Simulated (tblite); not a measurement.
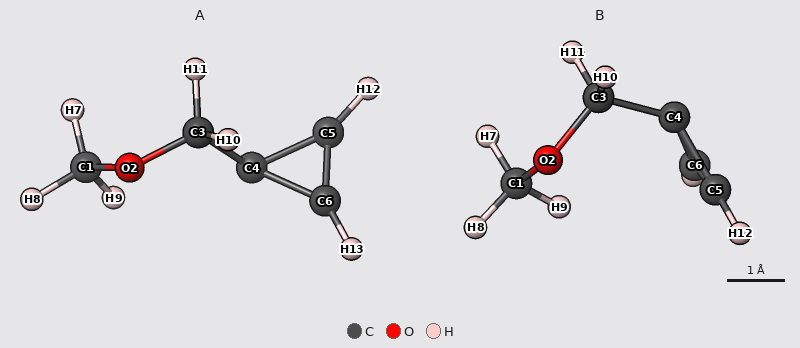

Two geometries of C5H7O (multiplicity 2), drawn at one scale. One is the start of a relaxation, the other its converged end. Style: ball-and-stick. Shown face on.

Theory: GFN2-xTB geometry optimisation, gas phase in tblite 0.8.0. 

> Which one is relaxed?

Structure B is the relaxed one. H12 moves most after the best rigid fit: 3.11 Å. By element the largest moves are H 3.11 Å, C 1.30 Å, O 0.38 Å. Near-neighbour distances that change, for instance: O2–C3 1.362 → 1.426 Å, C1–H8 1.127 → 1.089 Å, C3–C4 1.530 → 1.494 Å, C5–H12 1.096 → 1.063 Å. Among the angles between lasting bonds that change: C3–C4–C5 117.1° → 129.0°, C3–C4–C6 119.3° → 130.5°, C6–C5–H12 142.3° → 148.2°. Groups turn about C3–C4 by about 160°. The energy falls by 0.428 eV in 250 geometry steps. The run took 0.97 s on 1 thread of Arm Neoverse V2, with other jobs on the host.
